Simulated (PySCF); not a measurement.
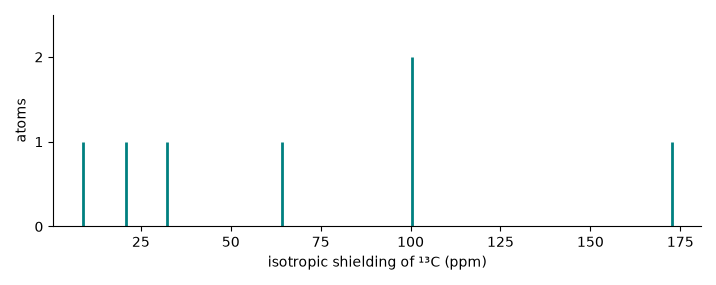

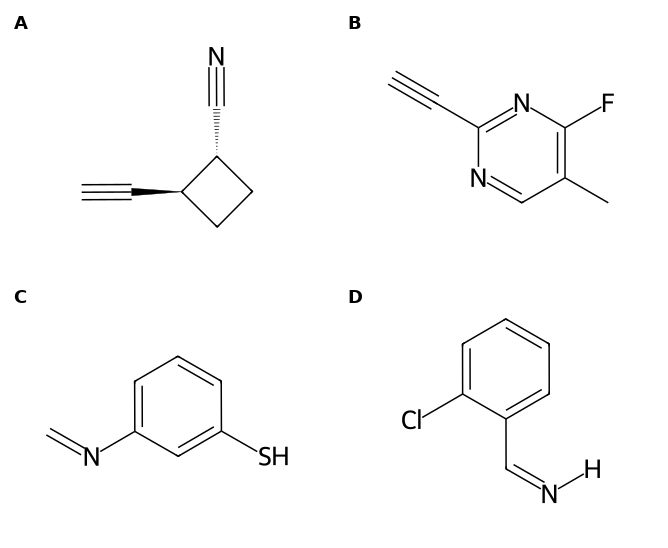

The sticks are computed shieldings of one of the molecules, for one fixed geometry (GFN2-xTB) with near-equal lines merged to their mean. Low shielding means a high chemical shift. Method: GIAO PBE0/pcSseg-1 NMR shielding, non-relativistic, gas phase (PySCF 2.14.0).

Which molecule gives this pattern?

Answer. B, `C#Cc1ncc(C)c(F)n1`. Its 7 C atoms give lines at 8.8, 20.9, 32.2, 64.2, 100.5 (2 atoms), 172.6 ppm.

Timing: 4 timed runs behind this (PBE0/pcSseg-1 NMR shielding; inputs of 15 to 16 atoms) took 53 s to 1.7 min of wall time each, on one thread (processor not recorded).
